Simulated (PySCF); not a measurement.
**C$_{2}$H$_{3}$ClF$_{2}$: excited-state calculation**

- system: C$_{2}$H$_{3}$ClF$_{2}$ (2-chloro-1,1-difluoroethane)
- method: TDDFT PBE0/def2-SVPD, vertical, gas phase, core orbitals frozen in the response (PySCF 2.14.0)

The geometry comes from this level: GFN2-xTB.

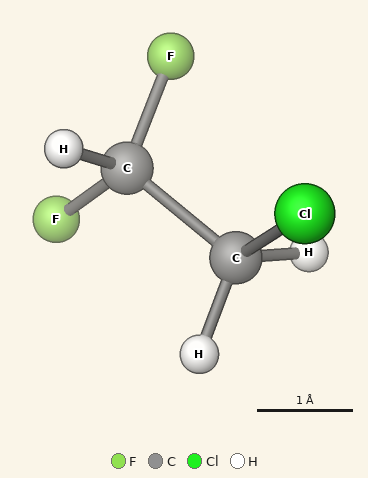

The input geometry (ball-and-stick view, seen at a tilt). Bond lengths as drawn: C–C 1.52 Å, C–Cl 1.78 Å, C–F 1.35 to 1.36 Å and C–H 1.09 to 1.10 Å.

Input file
```
{"job": {"kind": "uv", "xc": "PBE0", "basis": "def2-SVPD", "nstates": 6, "ntriplets": 2}, "charge": 0, "multiplicity": 1}
F      1.207434     1.065169     0.675585
C      0.731190     0.126373    -0.167764
F      1.520813    -0.963603    -0.005127
C     -0.708447    -0.237103     0.168397
Cl    -1.809276     1.022231    -0.431266
H      0.860520     0.492102    -1.197498
H     -0.828963    -0.316581     1.249416
H     -0.964213    -1.179175    -0.316308
```

The first line tells a small driver script what to run in PySCF; the rest is the geometry in Å.

Launch command:
```bash
OMP_NUM_THREADS=1 python <driver script> task.json out
```

Output
```
coarse grid: 7832 points
cycle   1  E = -736.9910058066  dE =  5.206e-01  |g| = 6.106e-01  |ddm| = 3.240e+00
cycle   2  E = -736.9211651904  dE =  6.984e-02  |g| = 9.020e-01  |ddm| = 1.278e+00
cycle   3  E = -737.0585620035  dE = -1.374e-01  |g| = 4.656e-02  |ddm| = 7.224e-01
cycle   4  E = -737.0589197542  dE = -3.578e-04  |g| = 1.913e-02  |ddm| = 6.868e-02
cycle   5  E = -737.0589993984  dE = -7.964e-05  |g| = 3.917e-03  |ddm| = 2.763e-02
cycle   6  E = -737.0590028666  dE = -3.468e-06  |g| = 1.237e-03  |ddm| = 7.190e-03
final grid: 73488 points
cycle   7  E = -737.1416922806  dE = -2.088e-05  |g| = 6.691e-03  |ddm| = 4.099e-02
cycle   8  E = -737.1416837397  dE =  8.541e-06  |g| = 9.440e-03  |ddm| = 1.614e-02
cycle   9  E = -737.1417020438  dE = -1.830e-05  |g| = 6.094e-04  |ddm| = 9.298e-03
cycle  10  E = -737.1417021219  dE = -7.802e-08  |g| = 1.166e-04  |ddm| = 8.632e-04
cycle  11  E = -737.1417021239  dE = -1.998e-09  |g| = 4.792e-05  |ddm| = 1.639e-04
cycle  12  E = -737.1417021244  dE = -5.167e-10  |g| = 1.278e-05  |ddm| = 7.441e-05
```

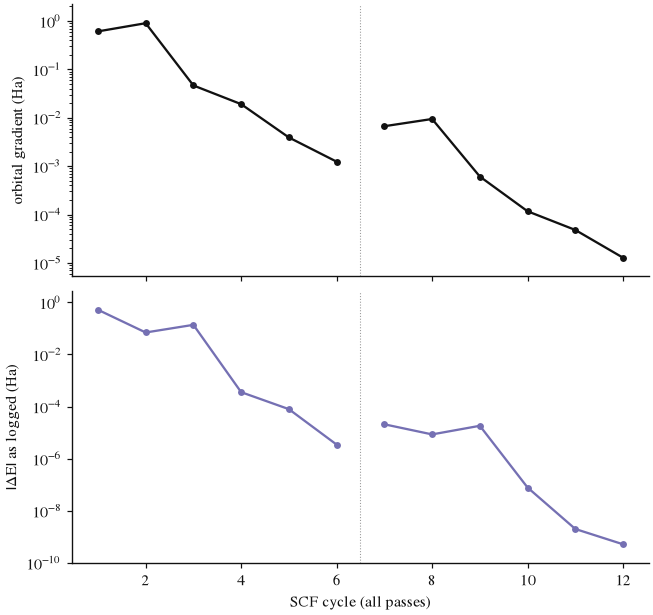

Convergence of the self-consistent field: orbital gradient and size of the energy change against the SCF cycle. The dotted line marks the change from a coarse to the final integration grid. The first 6 cycles use a coarse grid, the final grid takes over at cycle 7, and the field converges after 12 cycles in all.

```
converged SCF energy = -737.1417021244

Static polarisability (au): isotropic 41.777, principal 37.062 38.631 49.637

Singlet excitations
state   eV       nm        f      main configurations
  1   7.3743    168.1   0.00278   H->L 0.96
  2   7.4490    166.4   0.00215   H-1->L 0.97
  3   8.5695    144.7   0.01797   H->L+1 0.95
  4   8.6675    143.0   0.03620   H-1->L+1 0.96
  5   9.0622    136.8   0.00719   H-2->L 0.82, H-1->L+2 0.09
  6   9.1399    135.7   0.00620   H->L+2 0.90

Triplet excitations (Tamm-Dancoff, eV): 6.6120 6.7082
```

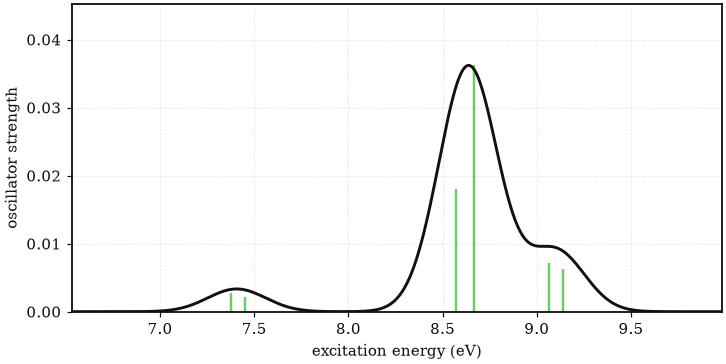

Computed excitations as sticks (degenerate states added up, dark ones marked on the axis), with a Gaussian envelope of 0.35 eV full width at half maximum, scaled to the tallest. Of the 6 states the lowest lies at 7.37 eV (f = 0.003); the strongest line is at 8.67 eV, or 143 nm (f = 0.036).

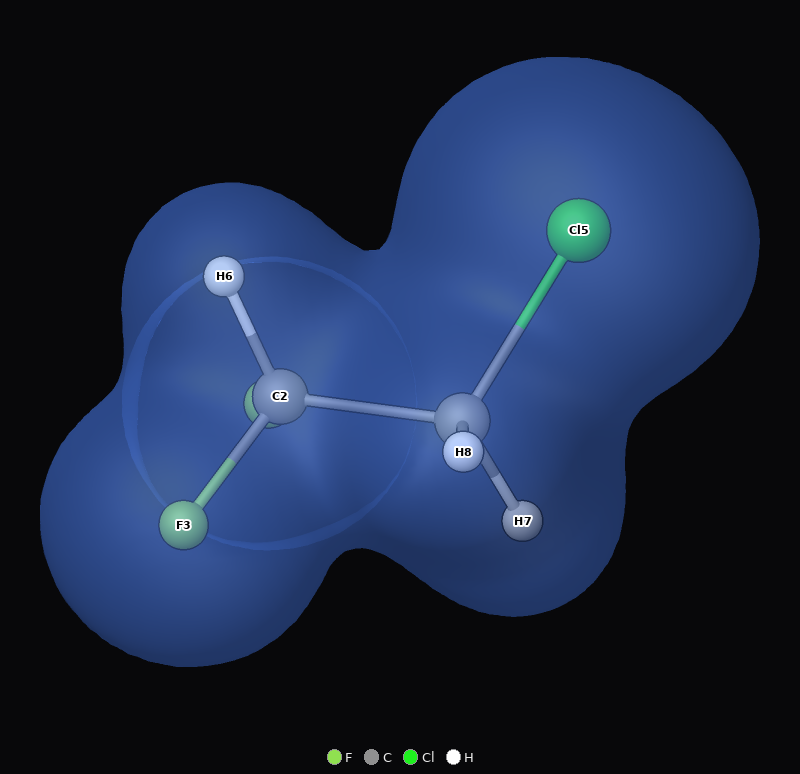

Isosurface of the electron density at 0.1 e/Å³ (blue), seen at a tilt. At this value the surface is in one piece. On the grid the lowest density along these lines, outside the cores, is 1.8 e/Å³ (C–F, 1.35 Å), 1.8 e/Å³ (C–C, 1.52 Å), 1.2 e/Å³ (C–Cl, 1.78 Å) and 1.9 e/Å³ (C–H, 1.09 Å).

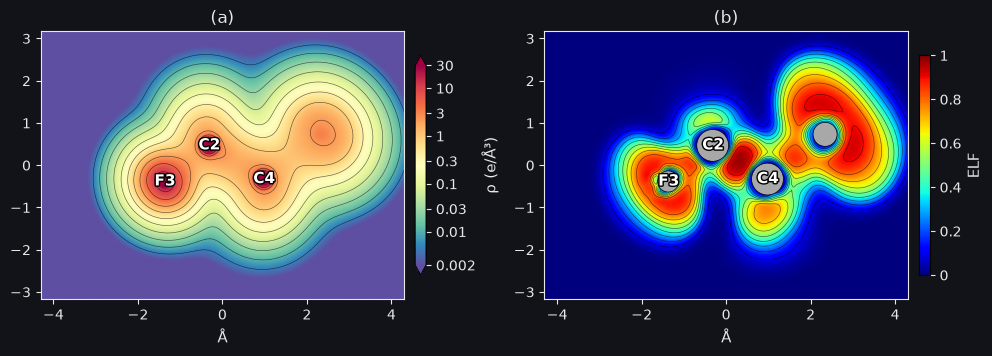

(a) electron density; (b) electron localisation function on the plane of atoms F3, C2 and C4. Grey discs, where drawn, cover atomic cores. Atoms in the plane: C and F.

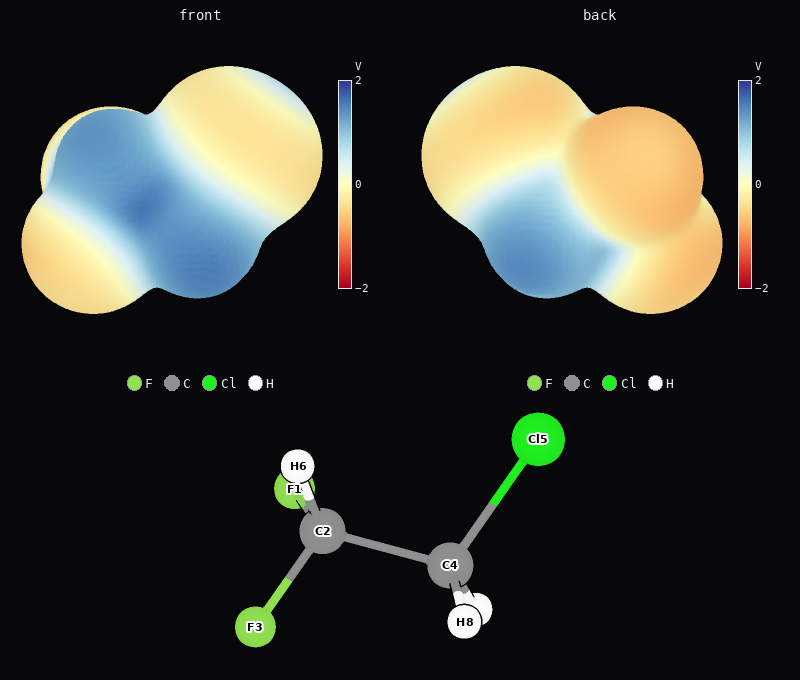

The molecular electrostatic potential painted on the density surface at 0.002 e/bohr³, seen face on and from behind; red is negative and blue positive. The bare structure is drawn below in the same view. A positive charge is drawn to the negative regions and a negative charge to the positive ones. Its dipole moment is 1.38 D.

Summary

| quantity | value |
| --- | --- |
| outcome | converged |
| total energy | −737.141702 hartree |
| HOMO | −9.10 eV |
| LUMO | −0.01 eV |
| dipole moment | 1.38 D |
| mean polarisability | 41.78 a.u. |
| lowest singlet excitation | 7.37 eV |
| hardware | 1 CPU thread, shared host |
| wall time | 8.2 s |
| peak memory | 0.58 GiB |

Hardware used: one thread of Arm Neoverse V2. The machine was shared with other jobs.
